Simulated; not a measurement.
Run report: YbC, single-point calculation

YbC (2 atoms in the cell), computed with DFT, r2SCAN, plane waves, PAW.

The structure was built on a prototype by a generator; it need not be a known phase. The run did not end well.

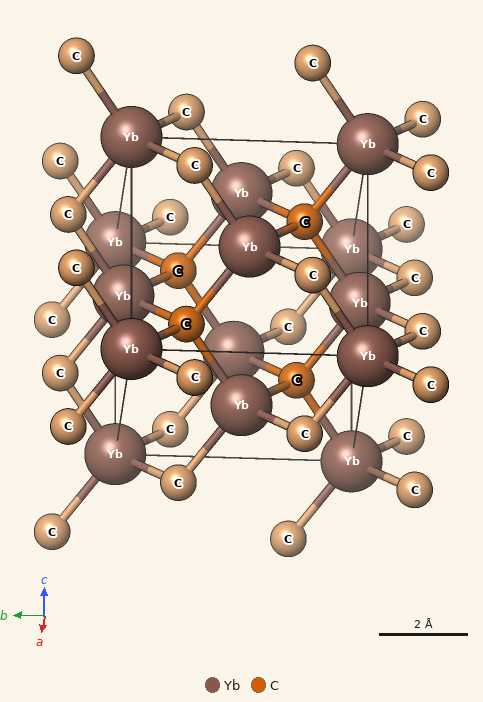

Figure 1. The structure as given in the input (ball-and-stick view of the cell 4 times as large as that of the calculation, set on its symmetry axes, seen at an oblique angle; neighbours outside the cell are drawn fainter). Near neighbours in the crystal (not all of them lie inside the picture): Yb has 4 C at 2.34 Å; C has 4 Yb at 2.34 Å.

The input:
```yaml
crystal:
  lattice:
    - [0.0, 2.6963743456, 2.6963743456]
    - [2.6963743456, 0.0, 2.6963743456]
    - [2.6963743456, 2.6963743456, 0.0]
  atoms:
    - { symbol: Yb, position: [0.0, 0.0, 0.0], spin: 1.0 }
    - { symbol: C, position: [0.25, 0.25, 0.25] }
  symmetry: { detect: false }
basis:
  ecutwfc: 500
  ecutrho_ratio: 4
kpoints:
  mp_grid: { grid: [12, 12, 12] }
hamiltonian:
  xc: r2scan
scf:
  occupations: { method: gaussian, width: 0.05 }
  lower_state_search: full
output:
  forces: true
  stress: true
magnetization:
  spin_polarized: true
```

Command:
```bash
dft run input.yaml --threads 2 --pin off --max-ram 2662MiB --backend cpu --events-out ev --progress --plain --runs-dir out
```

What the program printed:
```
Warning: where an SCF of this run starts from atoms to list the orders of its open shells, Yb (site 0, from 0) starts with 0.44 μB on its 4f shell and 0.44 μB on its 5d shell, in the place of the 1.00 μB that the deck gives it: its open shells can hold no more by Hund's first rule. To start from spheres of the given moment, type scf.initial_density.shell_occupations: []
the run goes by scf.lower_state_search full: where its kind and settings allow, a search for a lower-energy state can add stability tests and further SCF calculations, which can take many times as long as the SCF (see the manual's entry of the key); standard usually adds fewer, off none
Engine: dft, aarch64-unknown-linux-gnu
Pseudopotentials: kind: paw
Pseudopotential: Yb, paw, valence charge 24, recommended cutoff 500 eV (meta_gga), Yb.paw
Pseudopotential: C, paw, valence charge 4, recommended cutoff 500 eV (meta_gga), C.paw
Functional definition: r2SCAN
  parameter k0 = 0.174
  parameter k1 = 0.065
  parameter a1 = 4.9479
  exchange = r2scan_x(k0 = k0, k1 = k1, a1 = a1)
  correlation = r2scan_c
Crystal: 2 atoms, lattice volume = 39.208 Å³
Basis set: ecut = 500 eV, 965 PW (Γ), exchange–correlation on 120×120×120 points (64 copies of the dense FFT grid, shifted against one another)
Bands: 19, of which v1, the nominal top of the filled ones, is band 14 counted from 1 (13 counted from 0)
Symmetry: 1 space group operations
k-points: 868 of 1728 (time reversal used)
Non-local potential: Yb, projectors of the file, l = 0: 3, l = 1: 2, l = 2: 2, l = 3: 3
Non-local potential: C, projectors of the file, l = 0: 2, l = 1: 2, l = 2: 1
PAW form: soft (Blöchl's): semilocal exchange-correlation on the pseudo side does not see the compensation charge
PAW frozen core: Yb, regenerated for the run's functional (the file was generated under x = pbe(κ = 0.804, μ = 0.2195149727645171), c = pbe(β = 0.06672455060314922))
PAW frozen core: C, regenerated for the run's functional (the file was generated under x = pbe(κ = 0.804, μ = 0.2195149727645171), c = pbe(β = 0.06672455060314922))
PAW one-centre angular grid: Yb, 2702 points (default); XC on 160 Gauss nodes
PAW one-centre angular grid: C, 302 points (default); XC on 239 of its mesh's 2573 points in the sphere
Initial density: superposition of atomic densities (chi_scale 0.1, normalization cell)
Starting moments: Σ|m| = 1 μB on 1 of 2 sites
Initial wavefunctions: pseudopotential atomic-orbital guess
Functional: x = r2scan, c = r2scan; τ floored in thin density (d = 2e-4 eV/Å³)
SCF iter   1: F=-14053.001183 eV  HF=-14056.573289 eV  |F-HF|=3.57e0  |Δ(HF+E_count)|=         —  Δρ=5.67e-2 (↑5.67e-2 ↓4.19e-2)  dr2=5.84e0  dr2_τ=9.22e-2  dr2_m=3.69e-2  M=0.874 μB ∫|m|=0.874 μB  β_m=1.00  ethr=3.10e-3  ⟨swp⟩=5.0  Hψ=154923  notcnv=0
Mixer restart at iter 1: flushing history
preconditioner: auto → Kerker (q_TF=auto, 2.579 Å⁻¹)  [metal: Δε(μ)=0.006 eV  Ē_g=12.600 eV  σ=0.050 eV  W_gap=0.07  n_scr=14 (ndim 8)  ℏωp=30.2 eV  f_vac=0.000  D(μ)=7.32/eV (n_scr^D=136)]
spin=Collinear: Kerker preconditioning applied to the charge; magnetization (m = ρ↑ − ρ↓) channel mixes plain (no charge-response kernel on spin).
SCF iter   2: F=-14054.963357 eV  HF=-14056.249947 eV  |F-HF|=1.29e0  |Δ(HF+E_count)|=   3.23e-1  Δρ=3.84e-2 (↑3.84e-2 ↓2.41e-2)  dr2=2.41e0  dr2_τ=1.24e-2  dr2_m=6.21e-2  M=1.287 μB ∫|m|=1.288 μB  β_m=0.30  ethr=3.10e-3  ⟨swp⟩=3.2  Hψ=77862  notcnv=0  defer=645  κ⁻¹=1.0e0(r=1)
SCF iter   3: F=-14055.905514 eV  HF=-14055.981178 eV  |F-HF|=7.57e-2  |Δ(HF+E_count)|=   2.69e-1  Δρ=2.22e-2 (↑1.97e-2 ↓2.22e-2)  dr2=4.82e-1  dr2_τ=2.88e-3  dr2_m=8.60e-2  M=1.813 μB ∫|m|=1.828 μB  β_m=0.45  ethr=3.10e-3  ⟨swp⟩=2.6  Hψ=72530  notcnv=0  defer=633  κ⁻¹=1.2e-1(r=2)
SCF iter   4: F=-14056.109924 eV  HF=-14056.055856 eV  |F-HF|=5.41e-2  |Δ(HF+E_count)|=   7.47e-2  Δρ=1.17e-2 (↑1.10e-2 ↓1.17e-2)  dr2=8.81e-2  dr2_τ=9.98e-4  dr2_m=2.05e-2  M=1.990 μB ∫|m|=2.020 μB  β_m=1.00  ethr=1.72e-3  ⟨swp⟩=2.5  Hψ=61319  notcnv=0  defer=921  κ⁻¹=2.9e-2(r=3)
SCF iter   5: F=-14056.114907 eV  HF=-14056.076598 eV  |F-HF|=3.83e-2  |Δ(HF+E_count)|=         —  Δρ=5.87e-3 (↑5.48e-3 ↓5.87e-3)  dr2=4.57e-2  dr2_τ=3.58e-4  dr2_m=1.35e-3  M=2.000 μB ∫|m|=2.031 μB  β_m=1.00  ethr=3.15e-4  ⟨swp⟩=2.5  Hψ=65549  notcnv=0  defer=959
Mixer restart at iter 5: flushing history
SCF iter   6: F=-14056.122172 eV  HF=-14056.091788 eV  |F-HF|=3.04e-2  |Δ(HF+E_count)|=   1.52e-2  Δρ=4.63e-3 (↑4.29e-3 ↓4.63e-3)  dr2=2.97e-2  dr2_τ=1.91e-4  dr2_m=9.01e-5  M=2.000 μB ∫|m|=2.031 μB  β_m=1.00  ethr=1.63e-4  ⟨swp⟩=2.0  Hψ=38912  notcnv=0  defer=959  κ⁻¹=1.0e0(r=1)
SCF iter   7: F=-14056.128911 eV  HF=-14056.119819 eV  |F-HF|=9.09e-3  |Δ(HF+E_count)|=   2.80e-2  Δρ=2.63e-3 (↑2.63e-3 ↓2.58e-3)  dr2=1.05e-2  dr2_τ=6.96e-5  dr2_m=3.13e-5  M=2.000 μB ∫|m|=2.028 μB  β_m=1.00  ethr=1.06e-4  ⟨swp⟩=2.4  Hψ=51123  notcnv=0  defer=959  κ⁻¹=2.1e-1(r=2)
SCF iter   8: F=-14056.130163 eV  HF=-14056.130810 eV  |F-HF|=6.47e-4  |Δ(HF+E_count)|=   1.10e-2  Δρ=1.31e-3 (↑1.14e-3 ↓1.31e-3)  dr2=2.92e-3  dr2_τ=6.58e-6  dr2_m=1.86e-5  M=2.000 μB ∫|m|=2.022 μB  β_m=1.00  ethr=3.77e-5  ⟨swp⟩=2.0  Hψ=60683  notcnv=0  defer=959  κ⁻¹=1.7e-2(r=3)
SCF iter   9: F=-14056.130951 eV  HF=-14056.130889 eV  |F-HF|=6.23e-5  |Δ(HF+E_count)|=   7.83e-5  Δρ=7.98e-4 (↑6.75e-4 ↓7.98e-4)  dr2=1.16e-3  dr2_τ=3.37e-6  dr2_m=1.08e-5  M=2.000 μB ∫|m|=2.021 μB  β_m=1.00  ethr=1.04e-5  ⟨swp⟩=1.9  Hψ=46059  notcnv=0  defer=955  κ⁻¹=1.1e-2(r=4)
SCF iter  10: F=-14056.131349 eV  HF=-14056.131069 eV  |F-HF|=2.81e-4  |Δ(HF+E_count)|=   1.80e-4  Δρ=5.01e-4 (↑5.01e-4 ↓3.86e-4)  dr2=2.93e-4  dr2_τ=2.16e-6  dr2_m=8.82e-6  M=2.000 μB ∫|m|=2.021 μB  β_m=1.00  ethr=4.16e-6  ⟨swp⟩=2.2  Hψ=64371  notcnv=0  defer=955  κ⁻¹=1.3e-3(r=5)
SCF iter  11: F=-14056.131419 eV  HF=-14056.131369 eV  |F-HF|=5.00e-5  |Δ(HF+E_count)|=   3.01e-4  Δρ=4.45e-4 (↑2.77e-4 ↓4.45e-4)  dr2=1.42e-4  dr2_τ=1.35e-6  dr2_m=6.03e-6  M=2.000 μB ∫|m|=2.022 μB  β_m=1.00  ethr=1.05e-6  ⟨swp⟩=2.0  Hψ=58600  notcnv=0  defer=955  κ⁻¹=5.2e-4(r=6)
SCF iter  12: F=-14056.131470 eV  HF=-14056.131462 eV  |F-HF|=8.34e-6  |Δ(HF+E_count)|=   9.25e-5  Δρ=2.99e-4 (↑1.43e-4 ↓2.99e-4)  dr2=4.59e-5  dr2_τ=6.12e-7  dr2_m=6.33e-6  M=2.000 μB ∫|m|=2.021 μB  β_m=1.00  ethr=5.08e-7  ⟨swp⟩=2.3  Hψ=51957  notcnv=0  defer=955  κ⁻¹=1.5e-4(r=7)
SCF iter  13: F=-14056.131492 eV  HF=-14056.131511 eV  |F-HF|=1.94e-5  |Δ(HF+E_count)|=   4.97e-5  Δρ=1.18e-4 (↑7.77e-5 ↓1.18e-4)  dr2=1.32e-5  dr2_τ=4.95e-8  dr2_m=1.84e-7  M=2.000 μB ∫|m|=2.020 μB  β_m=1.00  ethr=1.64e-7  ⟨swp⟩=2.0  Hψ=50201  notcnv=0  defer=955  κ⁻¹=4.4e-5(r=8)
SCF iter  14: F=-14056.131496 eV  HF=-14056.131498 eV  |F-HF|=1.32e-6  |Δ(HF+E_count)|=   1.39e-5  Δρ=9.30e-5 (↑5.48e-5 ↓9.30e-5)  dr2=8.64e-6  dr2_τ=2.03e-8  dr2_m=1.88e-7  M=2.000 μB ∫|m|=2.020 μB  β_m=1.00  ethr=4.73e-8  ⟨swp⟩=2.6  Hψ=49804  notcnv=0  defer=955  κ⁻¹=3.8e-5(r=8)
SCF iter  15: F=-14055.584578 eV  HF=-14058.934914 eV  |F-HF|=3.35e0  |Δ(HF+E_count)|=         —  Δρ=7.95e-2 (↑7.95e-2 ↓7.34e-2)  dr2=5.97e-2  dr2_τ=1.91e-1  dr2_m=2.10e0  M=-0.937 μB ∫|m|=1.497 μB  β_m=1.00  ethr=3.09e-8  ⟨swp⟩=2.0  Hψ=57290  notcnv=0  defer=955
Mixer restart at iter 15: flushing history
SCF iter  16: F=-14055.951682 eV  HF=-14055.962037 eV  |F-HF|=1.04e-2  |Δ(HF+E_count)|=    2.97e0  Δρ=3.53e-2 (↑3.53e-2 ↓3.05e-2)  dr2=2.33e-2  dr2_τ=1.58e-3  dr2_m=3.84e-1  M=-1.165 μB ∫|m|=1.191 μB  β_m=1.00  ethr=1.79e-4  ⟨swp⟩=4.1  Hψ=95545  notcnv=0  defer=955
SCF iter  17: F=-14056.046240 eV  HF=-14055.939997 eV  |F-HF|=1.06e-1  |Δ(HF+E_count)|=         —  Δρ=2.99e-2 (↑2.89e-2 ↓2.99e-2)  dr2=1.23e-2  dr2_τ=2.00e-3  dr2_m=3.08e-1  M=-1.622 μB ∫|m|=1.638 μB  β_m=0.76  ethr=8.33e-5  ⟨swp⟩=3.4  Hψ=85670  notcnv=0  defer=735
Mixer restart at iter 17: flushing history
SCF iter  18: F=-14056.084243 eV  HF=-14055.926512 eV  |F-HF|=1.58e-1  |Δ(HF+E_count)|=   1.35e-2  Δρ=2.14e-2 (↑2.07e-2 ↓2.14e-2)  dr2=1.34e-2  dr2_τ=1.31e-3  dr2_m=1.57e-1  M=-1.905 μB ∫|m|=1.919 μB  β_m=1.00  ethr=4.40e-5  ⟨swp⟩=2.0  Hψ=65129  notcnv=0  defer=735  κ⁻¹=1.0e0(r=1)
SCF iter  19: F=-14056.099785 eV  HF=-14055.893078 eV  |F-HF|=2.07e-1  |Δ(HF+E_count)|=   3.34e-2  Δρ=2.62e-2 (↑2.62e-2 ↓2.51e-2)  dr2=1.27e-3  dr2_τ=1.53e-3  dr2_m=2.36e-1  M=-2.000 μB ∫|m|=2.036 μB  β_m=1.00  ethr=4.40e-5  ⟨swp⟩=2.5  Hψ=74823  notcnv=0  defer=735  κ⁻¹=3.8e-3(r=2)
SCF iter  20: F=-14056.112504 eV  HF=-14056.049362 eV  |F-HF|=6.31e-2  |Δ(HF+E_count)|=   1.56e-1  Δρ=1.06e-2 (↑9.80e-3 ↓1.06e-2)  dr2=6.47e-3  dr2_τ=2.87e-4  dr2_m=3.63e-2  M=-1.998 μB ∫|m|=2.017 μB  β_m=1.00  ethr=4.55e-6  ⟨swp⟩=2.5  Hψ=82038  notcnv=0  defer=959  κ⁻¹=4.8e-4(r=3)
SCF iter  21: F=-14056.123854 eV  HF=-14056.111004 eV  |F-HF|=1.29e-2  |Δ(HF+E_count)|=   6.16e-2  Δρ=5.67e-3 (↑5.32e-3 ↓5.67e-3)  dr2=2.10e-3  dr2_τ=3.85e-5  dr2_m=1.06e-2  M=-2.000 μB ∫|m|=2.021 μB  β_m=1.00  ethr=4.55e-6  ⟨swp⟩=2.3  Hψ=66891  notcnv=0  defer=959  κ⁻¹=2.2e-4(r=4)
Error: SIGTERM received: cancelled by the caller after 21 completed SCF iterations
```

Outcome:

| quantity | value |
| --- | --- |
| outcome | stopped at the time limit |
| space group (tolerance 0.01 Å) | F-43m (216) |
| hardware | 2 threads of Arm Neoverse V1, 24 GiB of memory available, shared host |
| wall time | 5 min (CPU time 9.5 min) |
| peak memory | 2.2 GiB |

Settings chosen away from the usual ones: scf.lower_state_search = "full", crystal.symmetry = {"detect": false}. The run was cut off by its time limit, so the output is incomplete. The program warns: cancelled by the caller after 21 completed SCF iterations.
